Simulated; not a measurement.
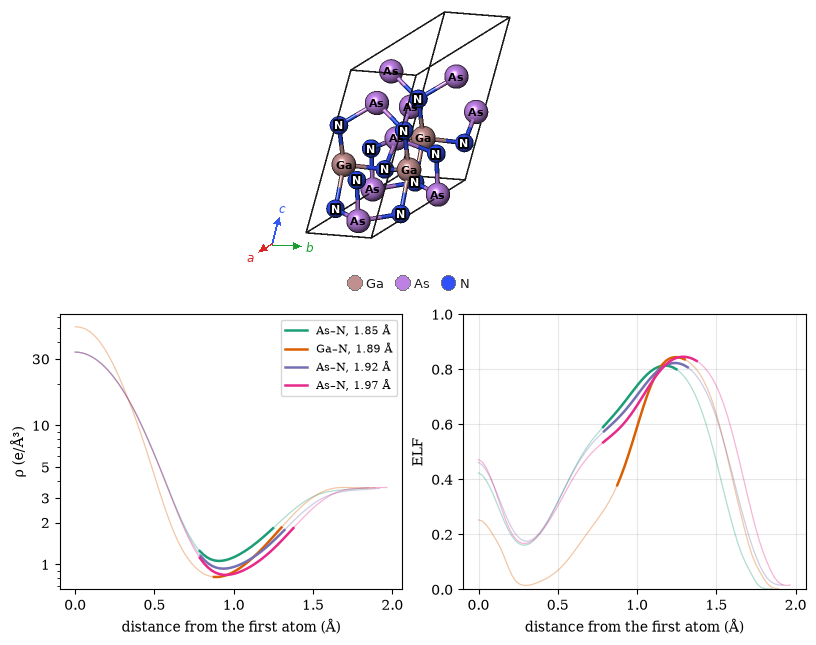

Figure 1: GaAs3N4. Valence electron density and electron localisation function along straight lines between neighbouring atoms. Thin, pale parts lie inside the atomic spheres. The structure is drawn too.

Space group Cm (the run itself found P1); a cell that goes back to a database of computed crystals (as listed there, or changed since), not necessarily the ambient phase; started from the MgZn3O4-8 prototype, which need not be the ambient phase; changed on purpose from its base cell (shaken).

Theory: DFT, PBEsol, plane waves, PAW.

In a PAW calculation such maps are meaningful between the atoms, not at the nuclei.

> Compare the contacts.

As–N (1.85 Å): the density is about 1.1 e/Å³ at the midpoint; the ELF peaks at about 0.80 between the atoms: a shared but strongly polarised pair.
Ga–N (1.89 Å): the density is about 0.83 e/Å³ at the midpoint; the ELF peaks at about 0.85 in the valence shell of N, 0.6 Å from its nucleus, and is about 0.50 at the midpoint.
As–N (1.92 Å): ρ is about 0.94 e/Å³ halfway; the ELF peaks at about 0.80 between the atoms; a polar covalent bond.
As–N (1.97 Å): the density is about 0.85 e/Å³ at the midpoint; the ELF peaks at about 0.85 between the atoms (a shared but strongly polarised pair).

The PBEsol relaxation behind this (8 atoms in its input) needed 3.2 min of wall time on 4 threads of Arm Neoverse V1, with a peak memory of 0.64 GiB. Launch command: `dft run input.yaml --threads 4 --pin off --max-ram 4608MiB --backend cpu --events-out ev --progress --plain --runs-dir out`. The host was shared with other jobs. The program was a development build.
